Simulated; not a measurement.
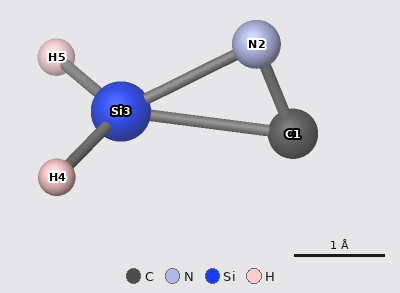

Starting structure of CH2NSi (multiplicity 2). The picture is a ball-and-stick view, seen from a free direction.

The calculation used an electronic-structure code, UKS PBE0-D4/def2-TZVP.

The input:
```yaml
crystal:
  periodic: [false, false, false]
  atoms:
    - {symbol: C, position_ang: [0.938940, -0.805710, 0.972450]}
    - {symbol: N, position_ang: [-0.079620, -0.182200, 1.360180]}
    - {symbol: Si, position_ang: [-0.111700, 0.140640, -0.368900]}
    - {symbol: H, position_ang: [-1.065520, -0.602020, -1.159840]}
    - {symbol: H, position_ang: [0.317900, 1.449280, -0.803890]}
basis:
  gaussian: {orbitals: def2-TZVP}
magnetization: {spin_polarized: true, initial_magnetization: 1}
hamiltonian: {xc: pbe0, dispersion: d4}
relax: {f_tol: 0.005, max_steps: 200}
```

Command:
```bash
dft run in.yaml --threads 2 --pin off --events-out ev --progress --plain --max-ram 4352MiB
```

Question: Where does the relaxation end?

Answer: After 18 geometry steps the energy has fallen by 18.3 kcal/mol. The largest force component goes from 2.3 to 0.002 eV/Å. The largest move after the best rigid fit is that of C1, 0.91 Å. By element the largest moves are C 0.91 Å, N 0.76 Å, Si 0.43 Å, H 0.28 Å. Among the contacts that change: C1–Si3 1.949 → 2.902 Å, C1–N2 1.256 → 1.175 Å, Si3–H4 1.445 → 1.482 Å, N2–Si3 1.759 → 1.731 Å. Bond angles that change, for instance: C1–N2–Si3 78.6° → 173.9°, N2–Si3–H4 117.1° → 108.1°, H4–Si3–H5 119.8° → 113.2°.

Final geometry:

```xyz
5

C     0.7694   -0.8452    1.8663
N     0.4135   -0.4239    0.8293
Si    0.0337    0.1121   -0.7723
H    -1.2937   -0.4369   -1.1390
H     0.0770    1.5939   -0.7844
```

After the run, drawn alike:

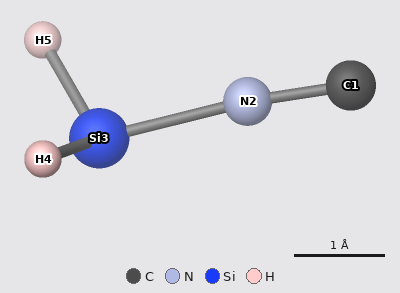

The PBE0-D4/def2-TZVP relaxation behind this (5 atoms in its input) took 44 s on 2 threads of Arm Neoverse V1. The host was shared, and the program was a development build.
